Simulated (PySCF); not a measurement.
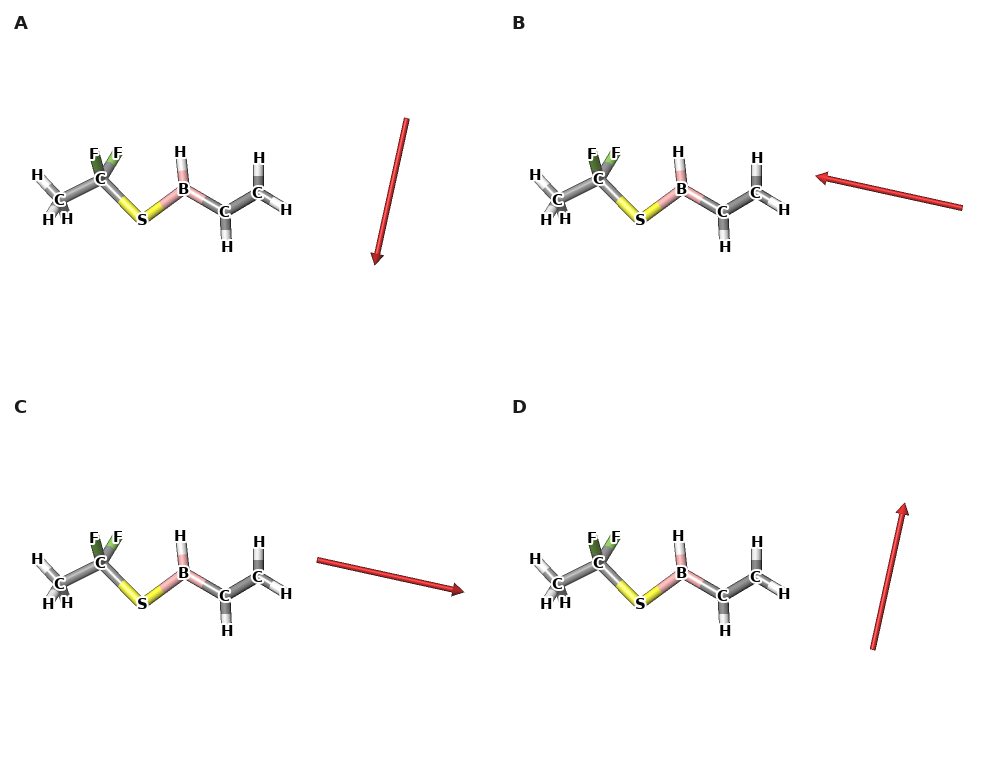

The same molecule four times, each with an arrow. Computed geometry: GFN2-xTB optimisation. No frequency run is at hand to confirm it as a minimum. Properties computed with B3LYP/pcJ-1, gas phase (PySCF 2.14.0).

Which arrow points along the dipole moment, from the negative to the positive end?

A. The dipole moment is 1.14 D.

The geometry is semi-empirical. Around B such bond lengths and angles can be off by a tenth of an ångström or more and by several degrees, and values that hang on the shape move with them.

The B3LYP/pcJ-1 indirect spin-spin coupling run behind this (15 atoms in its input) took 4.4 min (wall time) on one thread of Intel Xeon at 2.5 GHz, with a peak memory of 1.2 GiB. The host was shared with other jobs, which can slow a run.
